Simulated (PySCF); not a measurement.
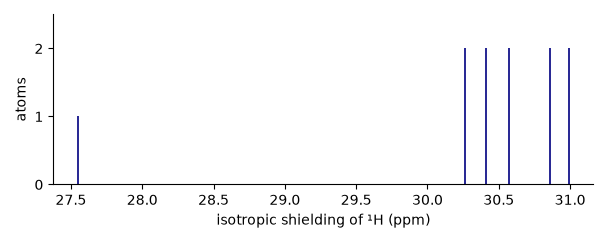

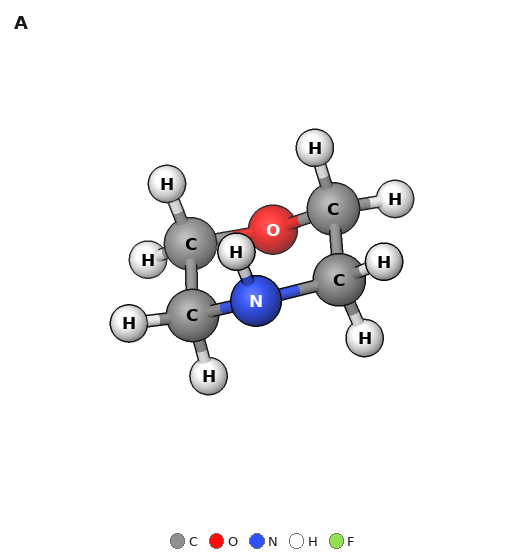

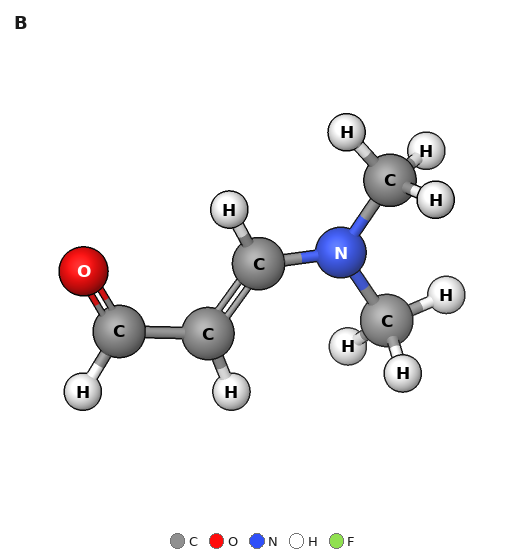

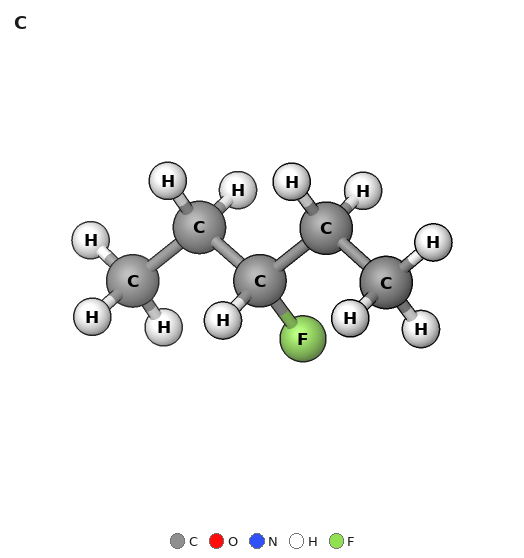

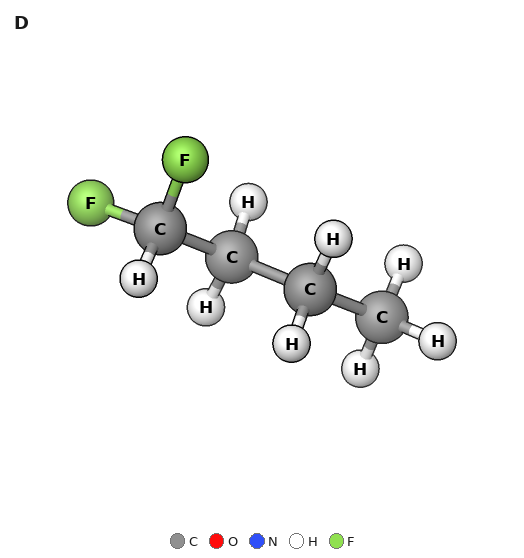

The sticks are computed shieldings of one of the molecules, for one fixed geometry (PBE0-D3(BJ)/def2-TZVP) without averaging over rotations. Low shielding means a high chemical shift. Method: GIAO WP04/pcSseg-2 NMR shielding, non-relativistic, IEF-PCM chloroform (PySCF 2.14.0).

**Match the spectrum to a structure.**

C, `CCC(F)CC`. Its 11 H atoms give lines at 27.55, 30.27 (2 atoms), 30.41 (2 atoms), 30.57 (2 atoms), 30.86 (2 atoms), 30.99 (2 atoms) ppm.

Run times: 4 timed runs behind this (WP04/pcSseg-2 NMR shielding; inputs of 14 to 17 atoms) needed 51 to 86 s of wall time each, on one thread of Arm Neoverse V1. The hosts were shared with other jobs, which can slow a run.
